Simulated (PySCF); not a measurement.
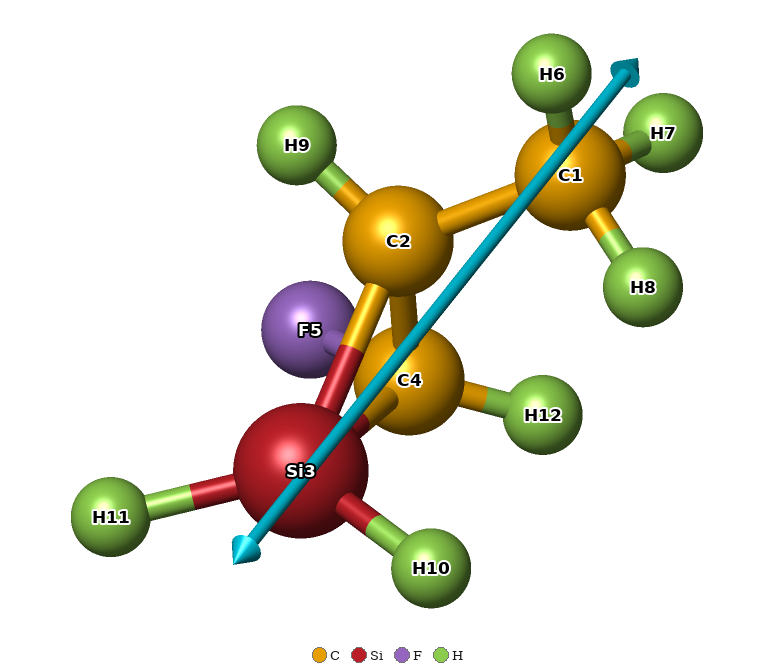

The double arrow shows the direction of the transition dipole to excited singlet state 1 (its length means nothing). Geometry: a frame of a GFN2-xTB molecular-dynamics simulation, not a minimum. Level of theory: TDDFT PBE0/def2-SVPD, vertical, gas phase, core orbitals frozen in the response (PySCF 2.14.0).

### Where does the transition lie, and how strong is it?

5.52 eV (225 nm), oscillator strength 0.13, mainly HOMO → LUMO (weight 0.82); transition dipole 2.46 D.

Run time: the TDDFT PBE0/def2-SVPD run behind this (12 atoms in its input) needed 8.5 s of wall time on one thread of AMD EPYC 9R14, with a peak memory of 0.71 GiB. The host was shared, so the time is rough.
